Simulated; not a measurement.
**Molecular dynamics of MoHClF6 (part 1 of 3)**

System: MoHClF6.
Method: RKS PBE/def2-SVP.

It belongs to a series of runs on one base structure; here: dynamics from the highest image of the converged band. Figures and captions count atoms from 1; the log counts them from 0 in places.

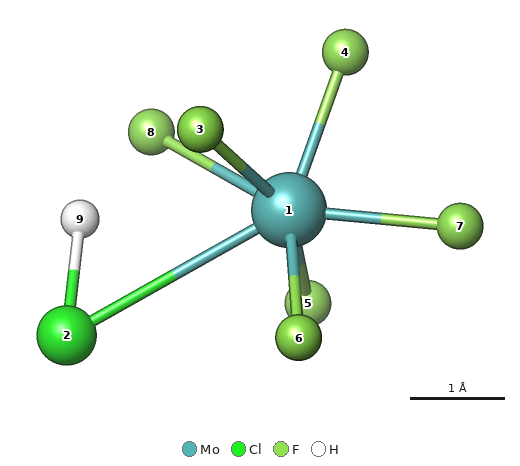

Figure 1. The structure as given in the input (ball-and-stick view, seen at a tilt; atoms are numbered from 1 in the order of the input). Sticks mark near contacts. Bond lengths as drawn: Cl–H 1.49 Å, Cl–Mo 2.73 Å and F–Mo 1.83 to 2.09 Å.

The input:
```yaml
crystal:
  periodic: [false, false, false]
  atoms:
    - { symbol: Mo, position_ang: [0.163551, 0.163027, -0.11752] }
    - { symbol: Cl, position_ang: [0.524889, -0.487695, 2.514085] }
    - { symbol: F, position_ang: [1.989517, -0.061246, -0.091862] }
    - { symbol: F, position_ang: [0.523035, 1.629792, -1.177601] }
    - { symbol: F, position_ang: [-1.484818, 0.493619, 0.616305] }
    - { symbol: F, position_ang: [0.136952, -1.682589, -0.049841] }
    - { symbol: F, position_ang: [-0.733838, -0.26216, -1.678253] }
    - { symbol: F, position_ang: [0.608777, 1.729746, 1.19447] }
    - { symbol: H, position_ang: [0.641635, 0.946006, 2.142519] }
basis:
  gaussian: { orbitals: def2-SVP }
hamiltonian:
  xc: pbe
md:
  timestep: 0.5
  n_steps: 200
  ensemble: nve
  temperature: 300.0
  initial_velocities: maxwell_boltzmann
  seed: 7458
```

Run on 4 threads of AMD EPYC (Zen 3), 32 GiB of memory available, shared host.

Launch command:
```bash
dft run input.yaml --threads 4 --pin off --max-ram 5120MiB --backend cpu --events-out ev --progress --plain --runs-dir out
```

What the program printed:
```
Engine: dft, x86_64-unknown-linux-gnu
Functional definition: PBE
  parameter kappa = 0.804
  parameter beta = 0.06672455060314922
  exchange = pbe_x(kappa = kappa, mu = beta*pi^2/3)
  correlation = pbe_c(beta = beta)
1444 factors; their error is unknown
mean field evaluation 1: about -30651.3469 eV, gradient 9.0e1 eV
mean field evaluation 2: about -30368.7358 eV, gradient 3.5e2 eV
mean field evaluation 4: about -30661.1311 eV, gradient 5.3e1 eV
mean field evaluation 8: about -30665.9826 eV, gradient 1.7e0 eV
mean field evaluation 16: about -30665.9186 eV, gradient 9.6e-3 eV
mean field -30665.91862274 eV, -1126.9517232796 hartree, gradient 5.3e-5 eV, S^2 0.000000; 0 other end points of the search recorded, 0 dependent functions left out
the calculation of the forces begins
reference -30665.91869786 eV, -1126.9517260401 hartree; 43, 43 occupied and 95, 95 virtual orbitals, 1444 factors
md step     0: t =     0.00 fs  T =   300.0 K  F+E_penalty+E_count = -30665.91862274 eV  E_kin = 0.271446 eV  conserved = -30665.64717675 eV  (35 SCF iters)
these checks for a lower state are left out or cut short: starts, cluster_reference, orbital_swaps, neighbouring_geometries, increment
1444 factors; their error is unknown
mean field -30665.91743449 eV, -1126.9516796120 hartree, gradient 2.0e-5 eV, S^2 0.000000; 0 other end points of the search recorded, 0 dependent functions left out
the calculation of the forces begins
reference -30665.91750960 eV, -1126.9516823722 hartree; 43, 43 occupied and 95, 95 virtual orbitals, 1444 factors
md step     1: t =     0.50 fs  T =   298.7 K  F+E_penalty+E_count = -30665.91743449 eV  E_kin = 0.270262 eV  conserved = -30665.64717270 eV  (35 SCF iters)
[... from here on the SCF iterations and repeated set-up lines of each step are left out, up to the last step ...]
md step     2: t =     1.00 fs  T =   294.8 K  F+E_penalty+E_count = -30665.91386138 eV  E_kin = 0.266698 eV  conserved = -30665.64716358 eV  (35 SCF iters)
md step     3: t =     1.50 fs  T =   288.3 K  F+E_penalty+E_count = -30665.90804376 eV  E_kin = 0.260894 eV  conserved = -30665.64714985 eV  (36 SCF iters)
md step     4: t =     2.00 fs  T =   279.7 K  F+E_penalty+E_count = -30665.90019423 eV  E_kin = 0.253061 eV  conserved = -30665.64713327 eV  (36 SCF iters)
md step     5: t =     2.50 fs  T =   269.1 K  F+E_penalty+E_count = -30665.89058129 eV  E_kin = 0.243468 eV  conserved = -30665.64711347 eV  (36 SCF iters)
md step     6: t =     3.00 fs  T =   256.9 K  F+E_penalty+E_count = -30665.87951905 eV  E_kin = 0.232427 eV  conserved = -30665.64709188 eV  (37 SCF iters)
md step     7: t =     3.50 fs  T =   243.5 K  F+E_penalty+E_count = -30665.86734999 eV  E_kin = 0.220281 eV  conserved = -30665.64706897 eV  (37 SCF iters)
md step     8: t =     4.00 fs  T =   229.2 K  F+E_penalty+E_count = -30665.85443302 eV  E_kin = 0.207386 eV  conserved = -30665.64704675 eV  (37 SCF iters)
md step     9: t =     4.50 fs  T =   214.5 K  F+E_penalty+E_count = -30665.84112667 eV  E_kin = 0.194101 eV  conserved = -30665.64702556 eV  (36 SCF iters)
md step    10: t =     5.00 fs  T =   199.8 K  F+E_penalty+E_count = -30665.82777753 eV  E_kin = 0.180772 eV  conserved = -30665.64700527 eV  (37 SCF iters)
md step    11: t =     5.50 fs  T =   185.4 K  F+E_penalty+E_count = -30665.81471075 eV  E_kin = 0.167724 eV  conserved = -30665.64698693 eV  (36 SCF iters)
md step    12: t =     6.00 fs  T =   171.6 K  F+E_penalty+E_count = -30665.80221901 eV  E_kin = 0.155248 eV  conserved = -30665.64697114 eV  (37 SCF iters)
md step    13: t =     6.50 fs  T =   158.7 K  F+E_penalty+E_count = -30665.79055515 eV  E_kin = 0.143597 eV  conserved = -30665.64695811 eV  (37 SCF iters)
md step    14: t =     7.00 fs  T =   147.0 K  F+E_penalty+E_count = -30665.77992741 eV  E_kin = 0.132979 eV  conserved = -30665.64694812 eV  (36 SCF iters)
md step    15: t =     7.50 fs  T =   136.6 K  F+E_penalty+E_count = -30665.77049599 eV  E_kin = 0.123555 eV  conserved = -30665.64694116 eV  (37 SCF iters)
md step    16: t =     8.00 fs  T =   127.6 K  F+E_penalty+E_count = -30665.76237227 eV  E_kin = 0.115435 eV  conserved = -30665.64693715 eV  (36 SCF iters)
md step    17: t =     8.50 fs  T =   120.1 K  F+E_penalty+E_count = -30665.75561987 eV  E_kin = 0.108684 eV  conserved = -30665.64693610 eV  (37 SCF iters)
md step    18: t =     9.00 fs  T =   114.2 K  F+E_penalty+E_count = -30665.75025672 eV  E_kin = 0.103319 eV  conserved = -30665.64693763 eV  (37 SCF iters)
md step    19: t =     9.50 fs  T =   109.8 K  F+E_penalty+E_count = -30665.74625935 eV  E_kin = 0.099318 eV  conserved = -30665.64694150 eV  (39 SCF iters)
md step    20: t =    10.00 fs  T =   106.8 K  F+E_penalty+E_count = -30665.74356737 eV  E_kin = 0.096620 eV  conserved = -30665.64694743 eV  (36 SCF iters)
md step    21: t =    10.50 fs  T =   105.1 K  F+E_penalty+E_count = -30665.74208880 eV  E_kin = 0.095134 eV  conserved = -30665.64695508 eV  (37 SCF iters)
md step    22: t =    11.00 fs  T =   104.7 K  F+E_penalty+E_count = -30665.74170573 eV  E_kin = 0.094742 eV  conserved = -30665.64696412 eV  (36 SCF iters)
md step    23: t =    11.50 fs  T =   105.3 K  F+E_penalty+E_count = -30665.74228052 eV  E_kin = 0.095306 eV  conserved = -30665.64697448 eV  (35 SCF iters)
md step    24: t =    12.00 fs  T =   106.8 K  F+E_penalty+E_count = -30665.74366083 eV  E_kin = 0.096676 eV  conserved = -30665.64698518 eV  (35 SCF iters)
md step    25: t =    12.50 fs  T =   109.1 K  F+E_penalty+E_count = -30665.74568805 eV  E_kin = 0.098692 eV  conserved = -30665.64699606 eV  (35 SCF iters)
md step    26: t =    13.00 fs  T =   111.8 K  F+E_penalty+E_count = -30665.74820373 eV  E_kin = 0.101197 eV  conserved = -30665.64700658 eV  (35 SCF iters)
md step    27: t =    13.50 fs  T =   115.0 K  F+E_penalty+E_count = -30665.75105874 eV  E_kin = 0.104043 eV  conserved = -30665.64701615 eV  (35 SCF iters)
md step    28: t =    14.00 fs  T =   118.4 K  F+E_penalty+E_count = -30665.75412306 eV  E_kin = 0.107099 eV  conserved = -30665.64702381 eV  (35 SCF iters)
md step    29: t =    14.50 fs  T =   121.9 K  F+E_penalty+E_count = -30665.75729798 eV  E_kin = 0.110269 eV  conserved = -30665.64702890 eV  (36 SCF iters)
md step    30: t =    15.00 fs  T =   125.4 K  F+E_penalty+E_count = -30665.76052779 eV  E_kin = 0.113497 eV  conserved = -30665.64703090 eV  (35 SCF iters)
md step    31: t =    15.50 fs  T =   129.1 K  F+E_penalty+E_count = -30665.76380947 eV  E_kin = 0.116781 eV  conserved = -30665.64702867 eV  (35 SCF iters)
md step    32: t =    16.00 fs  T =   132.8 K  F+E_penalty+E_count = -30665.76720113 eV  E_kin = 0.120179 eV  conserved = -30665.64702244 eV  (35 SCF iters)
md step    33: t =    16.50 fs  T =   136.8 K  F+E_penalty+E_count = -30665.77081991 eV  E_kin = 0.123807 eV  conserved = -30665.64701288 eV  (35 SCF iters)
md step    34: t =    17.00 fs  T =   141.3 K  F+E_penalty+E_count = -30665.77483013 eV  E_kin = 0.127829 eV  conserved = -30665.64700154 eV  (35 SCF iters)
md step    35: t =    17.50 fs  T =   146.4 K  F+E_penalty+E_count = -30665.77941748 eV  E_kin = 0.132427 eV  conserved = -30665.64699088 eV  (36 SCF iters)
md step    36: t =    18.00 fs  T =   152.3 K  F+E_penalty+E_count = -30665.78475105 eV  E_kin = 0.137767 eV  conserved = -30665.64698445 eV  (36 SCF iters)
md step    37: t =    18.50 fs  T =   159.1 K  F+E_penalty+E_count = -30665.79093435 eV  E_kin = 0.143950 eV  conserved = -30665.64698427 eV  (36 SCF iters)
md step    38: t =    19.00 fs  T =   166.9 K  F+E_penalty+E_count = -30665.79796189 eV  E_kin = 0.150969 eV  conserved = -30665.64699266 eV  (35 SCF iters)
md step    39: t =    19.50 fs  T =   175.4 K  F+E_penalty+E_count = -30665.80568469 eV  E_kin = 0.158673 eV  conserved = -30665.64701129 eV  (36 SCF iters)
md step    40: t =    20.00 fs  T =   184.3 K  F+E_penalty+E_count = -30665.81379687 eV  E_kin = 0.166758 eV  conserved = -30665.64703914 eV  (35 SCF iters)
md step    41: t =    20.50 fs  T =   193.2 K  F+E_penalty+E_count = -30665.82185263 eV  E_kin = 0.174779 eV  conserved = -30665.64707322 eV  (37 SCF iters)
md step    42: t =    21.00 fs  T =   201.4 K  F+E_penalty+E_count = -30665.82931021 eV  E_kin = 0.182201 eV  conserved = -30665.64710947 eV  (35 SCF iters)
md step    43: t =    21.50 fs  T =   208.3 K  F+E_penalty+E_count = -30665.83559453 eV  E_kin = 0.188451 eV  conserved = -30665.64714340 eV  (36 SCF iters)
md step    44: t =    22.00 fs  T =   213.3 K  F+E_penalty+E_count = -30665.84016717 eV  E_kin = 0.192996 eV  conserved = -30665.64717089 eV  (36 SCF iters)
md step    45: t =    22.50 fs  T =   216.0 K  F+E_penalty+E_count = -30665.84259060 eV  E_kin = 0.195402 eV  conserved = -30665.64718875 eV  (35 SCF iters)
md step    46: t =    23.00 fs  T =   215.9 K  F+E_penalty+E_count = -30665.84257722 eV  E_kin = 0.195382 eV  conserved = -30665.64719539 eV  (35 SCF iters)
md step    47: t =    23.50 fs  T =   213.1 K  F+E_penalty+E_count = -30665.84001659 eV  E_kin = 0.192826 eV  conserved = -30665.64719035 eV  (36 SCF iters)
md step    48: t =    24.00 fs  T =   207.6 K  F+E_penalty+E_count = -30665.83498254 eV  E_kin = 0.187807 eV  conserved = -30665.64717516 eV  (35 SCF iters)
md step    49: t =    24.50 fs  T =   199.6 K  F+E_penalty+E_count = -30665.82771690 eV  E_kin = 0.180567 eV  conserved = -30665.64714961 eV  (35 SCF iters)
md step    50: t =    25.00 fs  T =   189.5 K  F+E_penalty+E_count = -30665.81860918 eV  E_kin = 0.171491 eV  conserved = -30665.64711828 eV  (35 SCF iters)
md step    51: t =    25.50 fs  T =   178.0 K  F+E_penalty+E_count = -30665.80815270 eV  E_kin = 0.161070 eV  conserved = -30665.64708307 eV  (34 SCF iters)
md step    52: t =    26.00 fs  T =   165.6 K  F+E_penalty+E_count = -30665.79690681 eV  E_kin = 0.149860 eV  conserved = -30665.64704638 eV  (35 SCF iters)
md step    53: t =    26.50 fs  T =   153.0 K  F+E_penalty+E_count = -30665.78545492 eV  E_kin = 0.138444 eV  conserved = -30665.64701139 eV  (36 SCF iters)
md step    54: t =    27.00 fs  T =   140.8 K  F+E_penalty+E_count = -30665.77436117 eV  E_kin = 0.127382 eV  conserved = -30665.64697921 eV  (37 SCF iters)
md step    55: t =    27.50 fs  T =   129.5 K  F+E_penalty+E_count = -30665.76413719 eV  E_kin = 0.117185 eV  conserved = -30665.64695256 eV  (37 SCF iters)
md step    56: t =    28.00 fs  T =   119.7 K  F+E_penalty+E_count = -30665.75520722 eV  E_kin = 0.108274 eV  conserved = -30665.64693300 eV  (37 SCF iters)
md step    57: t =    28.50 fs  T =   111.6 K  F+E_penalty+E_count = -30665.74788269 eV  E_kin = 0.100961 eV  conserved = -30665.64692180 eV  (37 SCF iters)
md step    58: t =    29.00 fs  T =   105.5 K  F+E_penalty+E_count = -30665.74234203 eV  E_kin = 0.095422 eV  conserved = -30665.64691992 eV  (37 SCF iters)
md step    59: t =    29.50 fs  T =   101.3 K  F+E_penalty+E_count = -30665.73861713 eV  E_kin = 0.091690 eV  conserved = -30665.64692759 eV  (38 SCF iters)
md step    60: t =    30.00 fs  T =    99.1 K  F+E_penalty+E_count = -30665.73658855 eV  E_kin = 0.089644 eV  conserved = -30665.64694474 eV  (37 SCF iters)
md step    61: t =    30.50 fs  T =    98.4 K  F+E_penalty+E_count = -30665.73598935 eV  E_kin = 0.089019 eV  conserved = -30665.64697047 eV  (38 SCF iters)
md step    62: t =    31.00 fs  T =    98.8 K  F+E_penalty+E_count = -30665.73642161 eV  E_kin = 0.089418 eV  conserved = -30665.64700350 eV  (39 SCF iters)
md step    63: t =    31.50 fs  T =    99.8 K  F+E_penalty+E_count = -30665.73738502 eV  E_kin = 0.090345 eV  conserved = -30665.64704029 eV  (37 SCF iters)
md step    64: t =    32.00 fs  T =   100.8 K  F+E_penalty+E_count = -30665.73832680 eV  E_kin = 0.091250 eV  conserved = -30665.64707697 eV  (36 SCF iters)
md step    65: t =    32.50 fs  T =   101.2 K  F+E_penalty+E_count = -30665.73870797 eV  E_kin = 0.091600 eV  conserved = -30665.64710804 eV  (37 SCF iters)
md step    66: t =    33.00 fs  T =   100.5 K  F+E_penalty+E_count = -30665.73808955 eV  E_kin = 0.090962 eV  conserved = -30665.64712718 eV  (36 SCF iters)
md step    67: t =    33.50 fs  T =    98.5 K  F+E_penalty+E_count = -30665.73622996 eV  E_kin = 0.089102 eV  conserved = -30665.64712813 eV  (36 SCF iters)
md step    68: t =    34.00 fs  T =    95.1 K  F+E_penalty+E_count = -30665.73317787 eV  E_kin = 0.086071 eV  conserved = -30665.64710646 eV  (37 SCF iters)
md step    69: t =    34.50 fs  T =    90.9 K  F+E_penalty+E_count = -30665.72933460 eV  E_kin = 0.082273 eV  conserved = -30665.64706155 eV  (36 SCF iters)
md step    70: t =    35.00 fs  T =    86.7 K  F+E_penalty+E_count = -30665.72545443 eV  E_kin = 0.078456 eV  conserved = -30665.64699845 eV  (37 SCF iters)
md step    71: t =    35.50 fs  T =    83.6 K  F+E_penalty+E_count = -30665.72255756 eV  E_kin = 0.075628 eV  conserved = -30665.64692908 eV  (37 SCF iters)
md step    72: t =    36.00 fs  T =    82.8 K  F+E_penalty+E_count = -30665.72174837 eV  E_kin = 0.074879 eV  conserved = -30665.64686906 eV  (37 SCF iters)
md step    73: t =    36.50 fs  T =    85.3 K  F+E_penalty+E_count = -30665.72397386 eV  E_kin = 0.077140 eV  conserved = -30665.64683372 eV  (37 SCF iters)
md step    74: t =    37.00 fs  T =    91.7 K  F+E_penalty+E_count = -30665.72978686 eV  E_kin = 0.082953 eV  conserved = -30665.64683342 eV  (37 SCF iters)
md step    75: t =    37.50 fs  T =   102.0 K  F+E_penalty+E_count = -30665.73919092 eV  E_kin = 0.092322 eV  conserved = -30665.64686912 eV  (37 SCF iters)
md step    76: t =    38.00 fs  T =   115.7 K  F+E_penalty+E_count = -30665.75162496 eV  E_kin = 0.104693 eV  conserved = -30665.64693223 eV  (37 SCF iters)
md step    77: t =    38.50 fs  T =   131.6 K  F+E_penalty+E_count = -30665.76609175 eV  E_kin = 0.119083 eV  conserved = -30665.64700835 eV  (37 SCF iters)
md step    78: t =    39.00 fs  T =   148.4 K  F+E_penalty+E_count = -30665.78137974 eV  E_kin = 0.134298 eV  conserved = -30665.64708158 eV  (36 SCF iters)
md step    79: t =    39.50 fs  T =   164.9 K  F+E_penalty+E_count = -30665.79630460 eV  E_kin = 0.149165 eV  conserved = -30665.64713982 eV  (37 SCF iters)
md step    80: t =    40.00 fs  T =   179.8 K  F+E_penalty+E_count = -30665.80989916 eV  E_kin = 0.162722 eV  conserved = -30665.64717676 eV  (37 SCF iters)
md step    81: t =    40.50 fs  T =   192.7 K  F+E_penalty+E_count = -30665.82151739 eV  E_kin = 0.174325 eV  conserved = -30665.64719190 eV  (37 SCF iters)
md step    82: t =    41.00 fs  T =   203.0 K  F+E_penalty+E_count = -30665.83085181 eV  E_kin = 0.183663 eV  conserved = -30665.64718857 eV  (37 SCF iters)
md step    83: t =    41.50 fs  T =   210.8 K  F+E_penalty+E_count = -30665.83788871 eV  E_kin = 0.190717 eV  conserved = -30665.64717191 eV  (37 SCF iters)
md step    84: t =    42.00 fs  T =   216.3 K  F+E_penalty+E_count = -30665.84283237 eV  E_kin = 0.195685 eV  conserved = -30665.64714763 eV  (39 SCF iters)
md step    85: t =    42.50 fs  T =   219.8 K  F+E_penalty+E_count = -30665.84602212 eV  E_kin = 0.198902 eV  conserved = -30665.64712015 eV  (36 SCF iters)
md step    86: t =    43.00 fs  T =   221.9 K  F+E_penalty+E_count = -30665.84786092 eV  E_kin = 0.200768 eV  conserved = -30665.64709262 eV  (36 SCF iters)
md step    87: t =    43.50 fs  T =   222.9 K  F+E_penalty+E_count = -30665.84876119 eV  E_kin = 0.201693 eV  conserved = -30665.64706785 eV  (36 SCF iters)
md step    88: t =    44.00 fs  T =   223.3 K  F+E_penalty+E_count = -30665.84910554 eV  E_kin = 0.202059 eV  conserved = -30665.64704679 eV  (37 SCF iters)
md step    89: t =    44.50 fs  T =   223.5 K  F+E_penalty+E_count = -30665.84922496 eV  E_kin = 0.202195 eV  conserved = -30665.64702994 eV  (36 SCF iters)
md step    90: t =    45.00 fs  T =   223.7 K  F+E_penalty+E_count = -30665.84938616 eV  E_kin = 0.202369 eV  conserved = -30665.64701723 eV  (36 SCF iters)
md step    91: t =    45.50 fs  T =   224.1 K  F+E_penalty+E_count = -30665.84978794 eV  E_kin = 0.202778 eV  conserved = -30665.64700946 eV  (36 SCF iters)
md step    92: t =    46.00 fs  T =   225.0 K  F+E_penalty+E_count = -30665.85055725 eV  E_kin = 0.203552 eV  conserved = -30665.64700543 eV  (37 SCF iters)
md step    93: t =    46.50 fs  T =   226.3 K  F+E_penalty+E_count = -30665.85175443 eV  E_kin = 0.204748 eV  conserved = -30665.64700612 eV  (36 SCF iters)
md step    94: t =    47.00 fs  T =   228.1 K  F+E_penalty+E_count = -30665.85337073 eV  E_kin = 0.206360 eV  conserved = -30665.64701099 eV  (35 SCF iters)
md step    95: t =    47.50 fs  T =   230.2 K  F+E_penalty+E_count = -30665.85533142 eV  E_kin = 0.208311 eV  conserved = -30665.64702071 eV  (35 SCF iters)
md step    96: t =    48.00 fs  T =   232.6 K  F+E_penalty+E_count = -30665.85749224 eV  E_kin = 0.210458 eV  conserved = -30665.64703466 eV  (36 SCF iters)
md step    97: t =    48.50 fs  T =   234.9 K  F+E_penalty+E_count = -30665.85964004 eV  E_kin = 0.212586 eV  conserved = -30665.64705404 eV  (36 SCF iters)
md step    98: t =    49.00 fs  T =   237.0 K  F+E_penalty+E_count = -30665.86148630 eV  E_kin = 0.214408 eV  conserved = -30665.64707810 eV  (36 SCF iters)
md step    99: t =    49.50 fs  T =   238.2 K  F+E_penalty+E_count = -30665.86267102 eV  E_kin = 0.215563 eV  conserved = -30665.64710778 eV  (35 SCF iters)
md step   100: t =    50.00 fs  T =   238.3 K  F+E_penalty+E_count = -30665.86276563 eV  E_kin = 0.215624 eV  conserved = -30665.64714115 eV  (35 SCF iters)
md step   101: t =    50.50 fs  T =   236.6 K  F+E_penalty+E_count = -30665.86129833 eV  E_kin = 0.214122 eV  conserved = -30665.64717597 eV  (35 SCF iters)
md step   102: t =    51.00 fs  T =   232.7 K  F+E_penalty+E_count = -30665.85779824 eV  E_kin = 0.210591 eV  conserved = -30665.64720686 eV  (35 SCF iters)
md step   103: t =    51.50 fs  T =   226.2 K  F+E_penalty+E_count = -30665.85187694 eV  E_kin = 0.204650 eV  conserved = -30665.64722734 eV  (35 SCF iters)
md step   104: t =    52.00 fs  T =   216.7 K  F+E_penalty+E_count = -30665.84334050 eV  E_kin = 0.196113 eV  conserved = -30665.64722758 eV  (35 SCF iters)
md step   105: t =    52.50 fs  T =   204.6 K  F+E_penalty+E_count = -30665.83233059 eV  E_kin = 0.185132 eV  conserved = -30665.64719858 eV  (36 SCF iters)
md step   106: t =    53.00 fs  T =   190.4 K  F+E_penalty+E_count = -30665.81945247 eV  E_kin = 0.172317 eV  conserved = -30665.64713506 eV  (37 SCF iters)
```

Run time: the PBE/def2-SVP dynamics run behind this (9 atoms in its input) took 9.3 min (wall time) on 4 threads of AMD EPYC 7R43 (Zen 3). The machine was shared with other jobs. The program was a development build.
